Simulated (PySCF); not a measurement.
# GeSe (Germanium monoselenide) at 4 levels

Aim: a comparison of 4 runs (BCCD(T)/STO-6G, CCSDT(Q)/STO-6G, CCSDTQ/STO-6G, QCISD(T)/STO-6G) of GeSe (Germanium monoselenide). 

Program for the calculation: PySCF 2.14.0.

19 further runs of the same task are left out: 11 that didn't finish, 8 set aside as unsound or not needed.

## 1. The molecule

GeSe: 2 atoms, total charge 0, spin state singlet. As SMILES, `[Ge-]#[Se+]`. Geometry: the measured bond length.

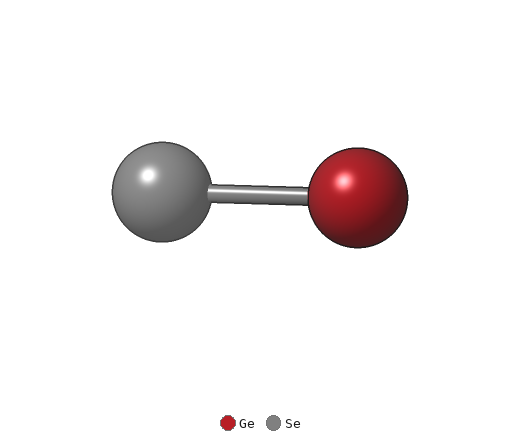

Viewed from a chosen angle; germanium red, selenium grey.

## 2. A single-point energy at BCCD(T)/STO-6G (run 1)

The input, job.py:

```python
from pyscf import gto, cc
from pyscf.cc.bccd import bccd_kernel_

molecule = gto.M(
    atom='Ge 0.000000 0.000000 0.000000; Se 0.000000 0.000000 2.134629',
    verbose=4,
    charge=0,
    max_memory=1860,
    basis='sto-6g',
)

hf = molecule.RHF()
hf.conv_tol = 1e-10
hf.kernel()
if not hf.converged:
    hf = hf.newton().run(hf.mo_coeff, hf.mo_occ)

mycc = cc.CCSD(hf, frozen=18).run()
mycc = bccd_kernel_(mycc, diis=True)
e_t = mycc.ccsd_t()
e_final = mycc.e_tot + e_t
print('Final energy', e_final)
```

Launch:

```sh
$ OMP_NUM_THREADS=1 python job.py
```

Log:

```text
PySCF version 2.14.0

[... 54 lines left out ...]
converged SCF energy = -4451.96404827058
[... 12 lines left out ...]
Init t2, MP2 energy = -4452.03929247667  E_corr(MP2) -0.0752442060861114
[... 12 lines left out ...]
CCSD converged
[... 26 lines left out ...]
CCSD converged
[... 24 lines left out ...]
CCSD converged
[... 23 lines left out ...]
CCSD converged
[... 19 lines left out ...]
CCSD converged
[... 3 lines left out ...]
Final energy -4452.052053745587
```

Run time: 2.9 s. Hardware: 1 thread of Arm Neoverse V1, shared host; peak memory 0.12 GiB.

## 3. The energy at CCSDT(Q)/STO-6G (run 2)

The input, calc.py:

```python
# Germanium monoselenide
from pyscf import gto, scf, cc

mol = gto.M(
    atom='''
Ge   0.000000   0.000000   0.000000
Se   0.000000   0.000000   2.134629
''',
    charge=0,
    max_memory=1860,
    verbose=3,
    basis='sto-6g',
)

mf = scf.RHF(mol)
mf.conv_tol = 1e-10
mf.kernel()
if not mf.converged:
    mf = mf.newton().run(mf.mo_coeff, mf.mo_occ)

mycc = cc.CCSDT(mf, frozen=18)
mycc.kernel()
e_bracket, e_q = mycc.ccsdt_q()
e_final = mycc.e_tot + e_q
print('E(%s) = %.9f' % ('CCSDT(Q)', e_final))
```

Launch:

```sh
$ OMP_NUM_THREADS=1 python calc.py
```

Log:

```text
converged SCF energy = -4451.96404827058
_make_eris_incore_RCCSDT
RCCSDT converged
E(RCCSDT) = -4452.053405291737   E_corr = -0.0893570211528929
E_corr(same-spin) = -0.0172755289055369
E_corr(oppo-spin) = -0.072081492247356
_make_eris_incore_RCCSDT
E(CCSDT(Q)) = -4452.052908205
```

Wall time 14 s (1 thread of Arm Neoverse V1, shared host); peak memory 0.11 GiB.

## 4. A single-point energy at CCSDTQ/STO-6G (run 3)

The input, job.py:

```python
from pyscf import gto, scf, cc

mol = gto.Mole()
mol.atom = 'Ge 0.000000 0.000000 0.000000; Se 0.000000 0.000000 2.134629'
mol.charge = 0
mol.verbose = 3
mol.spin = 0
mol.max_memory = 1860
mol.basis = 'sto-6g'
mol.build()

mf = scf.RHF(mol)
mf.conv_tol = 1e-10
mf.kernel()
if not mf.converged:
    mf = mf.newton().run(mf.mo_coeff, mf.mo_occ)

mycc = cc.CCSDTQ(mf, frozen=18)
mycc.kernel()
energy = mycc.e_tot
print('Final energy', energy)
```

Launch:

```sh
$ OMP_NUM_THREADS=1 python job.py
```

Log:

```text
converged SCF energy = -4451.96404827058
_make_eris_incore_RCCSDTQ
RCCSDTQ converged
E(RCCSDTQ) = -4452.053025196745   E_corr = -0.08897692616066363
E_corr(same-spin) = -0.0172705373503999
E_corr(oppo-spin) = -0.0717063888102637
Final energy -4452.053025196745
```

Run time: 49 s. Hardware: 1 thread of Arm Neoverse V1, shared host; peak memory 0.22 GiB.

## 5. A single-point energy at QCISD(T)/STO-6G (run 4)

The input, input.py:

```python
from pyscf import gto, cc

mol = gto.M(
    atom=[
    ('Ge', (0.000000, 0.000000, 0.000000)),
    ('Se', (0.000000, 0.000000, 2.134629)),
],
    basis='sto-6g',
    spin=0,
    verbose=4,
    max_memory=1860,
)

myscf = mol.RHF()
myscf.conv_tol = 1e-10
myscf.kernel()
if not myscf.converged:
    myscf = myscf.newton().run(myscf.mo_coeff, myscf.mo_occ)

mycc = cc.QCISD(myscf, frozen=18)
mycc.kernel()
e_t = mycc.qcisd_t()
e_final = mycc.e_tot + e_t
print('E = %.10f Eh' % e_final)
```

Launch:

```sh
$ OMP_NUM_THREADS=1 python input.py
```

Log:

```text
PySCF version 2.14.0

[... 54 lines left out ...]
converged SCF energy = -4451.96404827058
[... 11 lines left out ...]
Init t2, MP2 energy = -4452.03929247667  E_corr(MP2) -0.0752442060861114
[... 12 lines left out ...]
QCISD converged
[... 2 lines left out ...]
E = -4452.0539386804 Eh
```

Run time: 2.4 s. Hardware: 1 thread of Arm Neoverse V1, shared host; peak memory 0.12 GiB.

## 6. The series

```tsv
run	level	energy (Eh)	correlation energy (mEh)	wall time
1	BCCD(T)/STO-6G	-4452.052054	-88.0	2.9 s
2	CCSDT(Q)/STO-6G	-4452.052908	-88.9	14 s
3	CCSDTQ/STO-6G	-4452.053025	-89.0	49 s
4	QCISD(T)/STO-6G	-4452.053939	-89.9	2.4 s
```

## 7. What came out

| quantity | value |
| --- | --- |
| run 4: total energy | -4452.05394 Eh |
| run 4: dipole moment (Hartree–Fock density) | 2.73 D |
| run 4: HOMO energy (Hartree–Fock orbitals) | -6.77 eV |
| run 4: LUMO energy (Hartree–Fock orbitals) | 4.44 eV |
| run 4: HOMO–LUMO gap (Hartree–Fock orbitals) | 11.21 eV |
| run 4: correlation energy (18 core orbitals frozen) | -89.9 mEh |
| run 4: (T) correction | -4.60 mEh |
| run 4: T1 diagnostic | 0.025 |

In runs 1, 2, 3, 4 the basis is minimal, so the values are rough. All runs together took 69 s, the longest 49 s.
